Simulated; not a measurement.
# Lutetium, diamond: HSE06 after PBE

Aim: see what exact exchange does to the levels, and what it costs. Spin polarisation is left out. The cell comes from an earlier PBE relaxation. Exact exchange is dear, so the k-mesh is coarse, and PBE is run on the same mesh for comparison.

Program: an electronic-structure code. Level of theory: DFT, plane waves (420 eV) with PBE-made PAW files, scalar-relativistic; functionals as named at each step. These are calculated values, not measurements.

## 1. Starting point

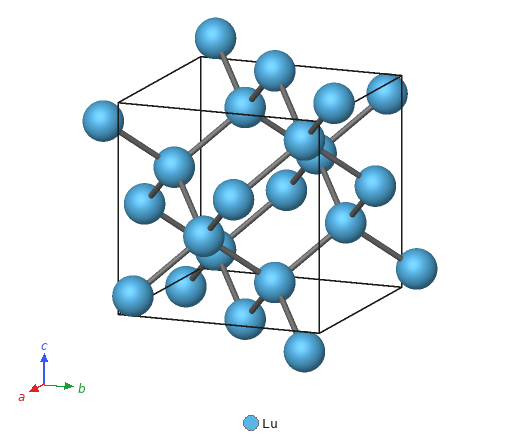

The structure, seen slightly off an axis (lutetium blue). The conventional cell is drawn; the run uses a primitive one. Any atoms on the faces are drawn again on the opposite ones, and bonded neighbours outside are added.

Coordinates:

```xyz
2
Lattice="0.0000 3.7019 3.7019 3.7019 0.0000 3.7019 3.7019 3.7019 0.0000" Properties=species:S:1:pos:R:3 pbc="T T T"
Lu    0.9255    0.9255    0.9255
Lu    6.4784    6.4784    6.4784
```

## 2. PBE on the coarse mesh

The run with PBE.

File input.yaml:

```yaml
crystal:
  lattice:
    - [0.0, 3.7019372623, 3.7019372623]
    - [3.7019372623, 0.0, 3.7019372623]
    - [3.7019372623, 3.7019372623, 0.0]
  atoms:
    - { symbol: Lu, position: [0.125, 0.125, 0.125] }
    - { symbol: Lu, position: [0.875, 0.875, 0.875] }
hamiltonian:
  xc: pbe
  pseudopotentials:
    kind: paw
    paw:
      Lu: "pseudopotentials/Lu.paw"
basis:
  ecutwfc: 420
  fft_grid_basis: typed
kpoints:
  mp_grid: { grid: [4, 4, 4], shift: [0, 0, 0] }
magnetization:
  spin_polarized: false
scf:
  occupations: { method: fermi_dirac, width: 0.1 }
```

Run with:

```bash
$ dft run input.yaml --threads 4 --pin off --max-ram 8192MiB --backend cpu --events-out ev --progress --plain --runs-dir out
```

The log of the run (excerpt; [...] marks lines left out):

```text
Warning: RAYON_NUM_THREADS=4 ignored (pool sized by the plan → 4); use --threads N
band count auto-derived: 31 (N_el = 50.0; filled up to band 25; 30 by the electrons, moments and atoms)
[...]
Pseudopotentials: kind: paw
Pseudopotential: Lu, paw, valence charge 25, recommended cutoff 420 eV (normal), <dir>
Functional definition: PBE
[...]
Crystal: 2 atoms, lattice volume = 101.465 Å³
Basis set: ecut = 420 eV, 1989 PW (Γ)
Bands: 31, of which v1, the nominal top of the filled ones, is band 25 counted from 1 (24 counted from 0)
Symmetry: 48 space group operations
Space group: Fd-3m (ITA 227), of the structure as read, at distance tolerance 4.7e-5 Å
k-points: 8 of 64
[...]
SCF iter   1: F=—  HF=-29460.923271 eV  |F-HF|=—  |Δ(HF+E_count)|=         —  Δρ=3.98e-3  dr2=2.10e-2  ethr=1.77e-3  ⟨swp⟩=5.6  Hψ=1046  notcnv=0
[...]
SCF iter   7: F=-29460.915707 eV  HF=-29460.915707 eV  |F-HF|=2.91e-8  |Δ(HF+E_count)|=   9.07e-8  Δρ=4.10e-6  dr2=1.48e-8  ethr=2.00e-10  ⟨swp⟩=4.6  Hψ=881  notcnv=0
[...]
SCF converged after 7 iterations
Free energy (F): -29460.915707 eV
[...]
E sigma→0 (E₀):  -29460.832245 eV
Entropy (-TS):   -0.166924 eV (-83.462 meV/atom)
Fermi energy:    6.612847 eV
[...]
```

It took 0.5 s on 4 threads of Arm Neoverse V2, shared host; peak memory 0.34 GiB.

## 3. HSE06, coarse mesh

The run with HSE06.

Edit input.yaml of step 2 so:

```diff
@@ -9,3 +9,3 @@
 hamiltonian:
-  xc: pbe
+  xc: hse06
   pseudopotentials:
```

Run with:

```bash
$ dft run input.yaml --threads 4 --pin off --max-ram 8192MiB --backend cpu --events-out ev --progress --plain --runs-dir out
```

The log of the run (excerpt; [...] marks lines left out):

```text
Warning: RAYON_NUM_THREADS=4 ignored (pool sized by the plan → 4); use --threads N
band count auto-derived: 31 (N_el = 50.0; filled up to band 25; 30 by the electrons, moments and atoms)
[...]
Pseudopotentials: kind: paw
Pseudopotential: Lu, paw, valence charge 25, recommended cutoff 420 eV (normal), <dir>
Functional definition: HSE06
[...]
Crystal: 2 atoms, lattice volume = 101.465 Å³
Basis set: ecut = 420 eV, 1989 PW (Γ)
Bands: 31, of which v1, the nominal top of the filled ones, is band 25 counted from 1 (24 counted from 0)
Symmetry: 48 space group operations
Space group: Fd-3m (ITA 227), of the structure as read, at distance tolerance 4.7e-5 Å
k-points: 8 of 64
[...]
SCF iter   1: F=—  HF=-29460.922816 eV  |F-HF|=—  |Δ(HF+E_count)|=         —  Δρ=4.63e-3  dr2=2.66e-2  ethr=1.77e-3  ⟨swp⟩=6.4  Hψ=946  notcnv=0
[...]
Frozen-core exchange: fock
[...]
hybrid outer 2: dexx = +3.440e-6 eV, tail = 3.23e-7 eV, Δε = 1.11e-2 eV (about 5.77e-4 eV left of the loop's levels)
hybrid SCF converged: 2 outer / 12 inner (+10 warm-up), last move |dexx| = 3.44e-6 eV, tail = 3.23e-7 eV
Stability not checked: this state was not tested for a lower state beside it, because the functional holds exact exchange (a hybrid, or Hartree-Fock), whose exchange loop this test does not read (fock_operator; see scf.lower_state_search)
Free energy (F): -29460.026473 eV
Frozen-core exchange: fock
[...]
E sigma→0 (E₀):  -29459.971072 eV
Entropy (-TS):   -0.110803 eV (-55.401 meV/atom)
Fermi energy:    6.708256 eV
[...]
--- Band table (eV; the first three rows and the last of 8) ---
[...]
  guard bands above this table: 1 of the run's 31 bands, where the rule asks 3: the bands that hold charge and the lowest empty level above them stay in the table. The solve was not asked for them (output.publish_guard_bands: true or output.eigenvalues: true publishes all)
```

Run time: 7.8 s. Hardware: 4 threads of Arm Neoverse V2, shared host; peak memory 1.3 GiB.

## 4. The functionals compared

```csv
functional,gap on the mesh,Fermi energy (eV),SCF cycles,exchange loops,CPU time
PBE,none (levels filled in part),6.613,7,-,1.5 s
HSE06,none (levels filled in part),6.708,22,2,24 s
```

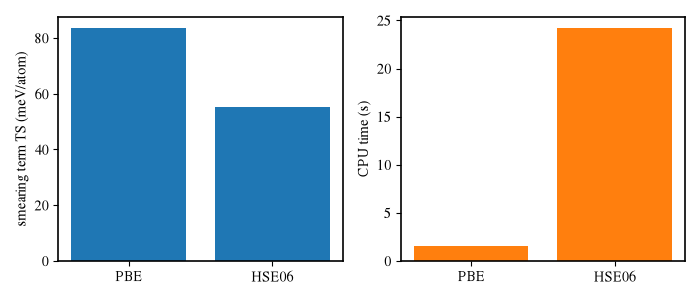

Smearing term and CPU time by functional.

## 5. Outcome

```
                         quantity                         value
                         PBE: gap  none (levels filled in part)
                       HSE06: gap  none (levels filled in part)
HSE06: SCF cycles, exchange loops                         22, 2
 HSE06: CPU time over that of PBE                            16
           HSE06: relative to hcp                +2135 meV/atom
```

What this shows: Neither PBE nor HSE06 shows a clean gap on this mesh. HSE06 cost 16 times the CPU time of PBE. The exchange operator of HSE06 was renewed in 2 outer loops. To compare with dense-mesh energies, the change of PBE from this mesh and smearing to its dense run (-7.0 meV/atom, from a run not shown) is added. Under HSE06 it lies 2135 meV/atom above hcp (computed apart in the same way); on such meshes a few tens of meV are uncertain for metals. The total energies in the logs cannot be compared from one functional to another.
